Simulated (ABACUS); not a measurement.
System: Ta3AsAu2O13, space group R3m, 19 atoms in the primitive cell. The cell is scaled at fixed shape and fractional positions. At 21.17 Å³/atom, a = 10.554 Å, c = 12.510 Å (hexagonal axes). ABACUS; OLYP, SG15 ONCV 1.2 PBE, no spin polarisation, no spin-orbit coupling, 3×3×3 k mesh, 1143 eV cutoff.

At 21.17 Å³/atom the direct gap is 1.18 eV (Γ).

How does this gap move from 19.51 Å³/atom to 22.00 Å³/atom?

Γ falls by 0.38 eV. A straight line against ln V has a slope of −3.2 eV at Γ.

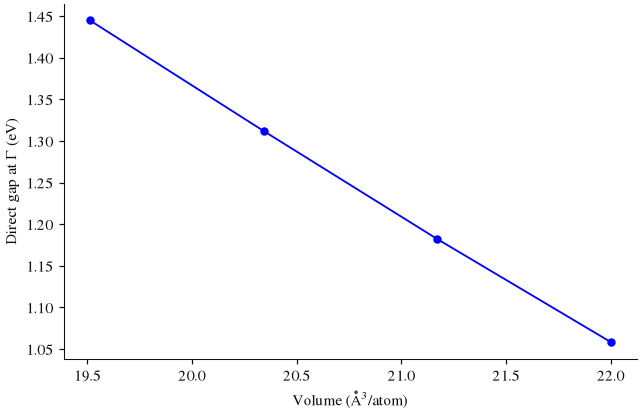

Direct gap at Γ.

| volume | Γ (eV) |
| --- | --- |
| 19.51 Å³/atom | 1.44 |
| 20.34 Å³/atom | 1.31 |
| 21.17 Å³/atom | 1.18 |
| 22.00 Å³/atom | 1.06 |

The smallest gap over all k points computed is 1.36, 1.25, 1.13 and 1.02 eV in turn; it lies up to 0.08 eV under the lowest value plotted. The potentials were made for another functional. Spin-orbit coupling is left out, which matters for Au, Ta and As. LDA, GGA and most meta-GGA functionals understate gaps. The cell was built by a generator and needn't be a form met in nature. A mesh with an odd division misses points of the zone boundary, where a smaller gap can lie.

Cost: 4 timed runs behind this (OLYP equation of state; inputs of 19 atoms) took 7.8 to 9.9 min of wall time each, on 8 MPI ranks of Intel Xeon 6975P-C (Granite Rapids). The hosts were shared with other jobs.
